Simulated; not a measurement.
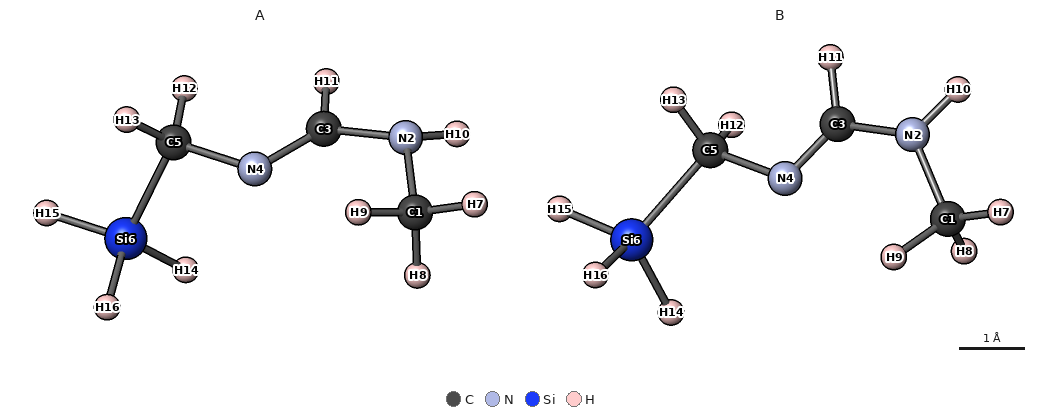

Two geometries of C3H10N2Si, drawn at one scale. One is the start of a relaxation, the other its converged end. Style: ball-and-stick. Shown at a tilt.

All numbers below come from RKS PBE/STO-3G. (no spin polarisation; force threshold 0.02 eV/Å; at most 50 steps)

Question: Which geometry has the lower energy?

Answer: Structure A is the relaxed one. The run was meant to prepare an end point of a later path (hydrogen shift) calculation, from a guessed geometry; whether the relaxed structure still is that end point isn't judged here. After 27 accepted moves (30 points after the start) the energy has fallen by 138.6 kJ/mol. The largest force component goes from 11 to 0.0086 eV/Å. The line search rejected the trial steps at points 3, 10, 18 of the run, counted from 0. The forces were under the threshold at step 26 (counted from 0), but the run went on from there. H10 moves most after the best rigid fit: 1.23 Å. By element the largest moves are H 1.23 Å, C 0.55 Å, N 0.44 Å, Si 0.26 Å. Among the contacts that change: C3–N4 1.193 → 1.331 Å, Si6–H16 1.513 → 1.454 Å, C1–H7 1.051 → 1.110 Å, C5–H12 1.058 → 1.114 Å. Bond angles that change, for instance: C1–N2–C3 123.5° → 116.2°, N2–C1–H8 107.1° → 113.1°, C3–N2–H10 117.6° → 111.6°. Among other motions, groups turn about N4–C5 by about 60°.

Limits of the set-up: STO-3G is a minimal basis, so the numbers are rough.

Run time: the PBE/STO-3G relaxation behind this (16 atoms in its input) needed 53 s of wall time on one thread of AMD EPYC 9R45 (Zen 5), with a peak memory of 0.14 GiB. The command was `dft run input.yaml --threads 1 --pin off --max-ram 2048MiB --backend cpu --events-out ev --progress --plain --runs-dir out`. The host was shared with other jobs. The program was a development build.
